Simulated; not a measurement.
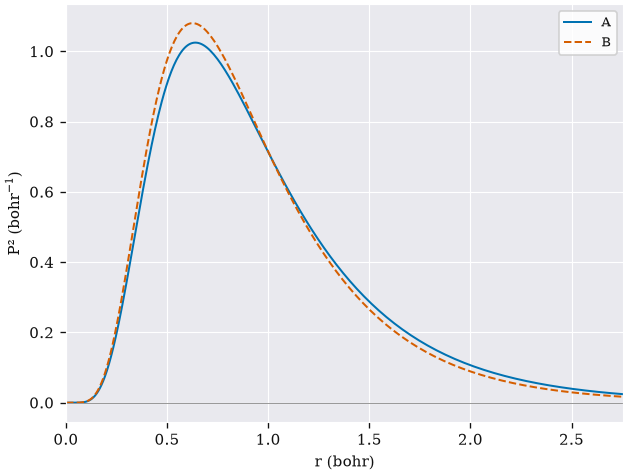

Two nuclei with the same 60 electrons, [Xe] 4f4 6s2 (high spin), were computed: Pm⁺; Z = 60.6 with 60 electrons. Method: scalar-relativistic Kohn-Sham, r2SCAN, spin-polarised, spherical densities, finite nucleus; computed with the in-house radial solver.

The plot shows P² of the 4f up orbital in both runs (large components where relativistic).

Q: Which curve belongs to which run?

Answer: A is Z = 60.6 with 60 electrons (⟨r⟩ = 0.984 bohr, eigenvalue −10.9 eV); B is Pm⁺ (⟨r⟩ = 0.935 bohr, eigenvalue −17.3 eV). The larger nuclear charge pulls the orbital in.

Time and hardware: of two timed runs behind this, the shorter needed 0.28 s of wall time and the longer 0.52 s, on one thread (processor not recorded).
